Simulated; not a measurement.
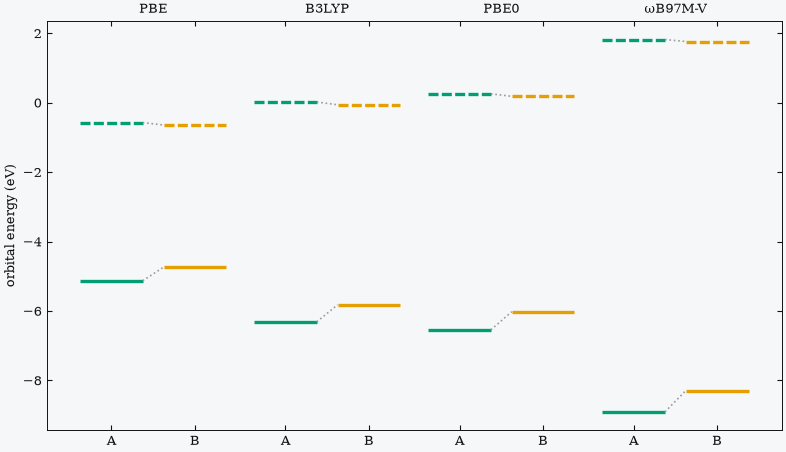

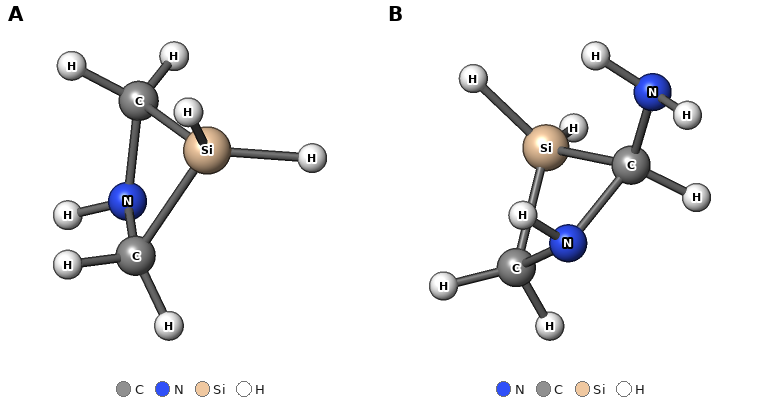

One change: A, C₂H₇NSi (SMILES C1NC[SiH2]1), becomes B, C₂H₈N₂Si (SMILES N[C@H]1NC[SiH2]1). H on C is replaced by NH₂. HOMO (solid) and LUMO (dashed) computed in def2-TZVPP at PBE0-D4/def2-TZVP geometries, both minima by their frequencies, gas phase. Empty levels above zero depend strongly on the basis.

What does the change do to HOMO and LUMO?

Answer. PBE: the HOMO rises by 0.39 eV, the LUMO falls by 0.07 eV, and the separation goes from 4.56 to 4.10 eV. B3LYP: the HOMO rises by 0.49 eV, the LUMO falls by 0.08 eV, and the separation goes from 6.33 to 5.76 eV. PBE0: the HOMO rises by 0.52 eV, the LUMO falls by 0.07 eV, and the separation goes from 6.80 to 6.20 eV. ωB97M-V: the HOMO rises by 0.61 eV, the LUMO falls by 0.06 eV, and the separation goes from 10.72 to 10.05 eV.

Do the functionals agree on the effect?

Answer. They agree on the direction for both levels; the HOMO shift lies between 0.39 and 0.61 eV and the LUMO shift between −0.08 and −0.06 eV, while the separations themselves differ by up to 6.2 eV between functionals.
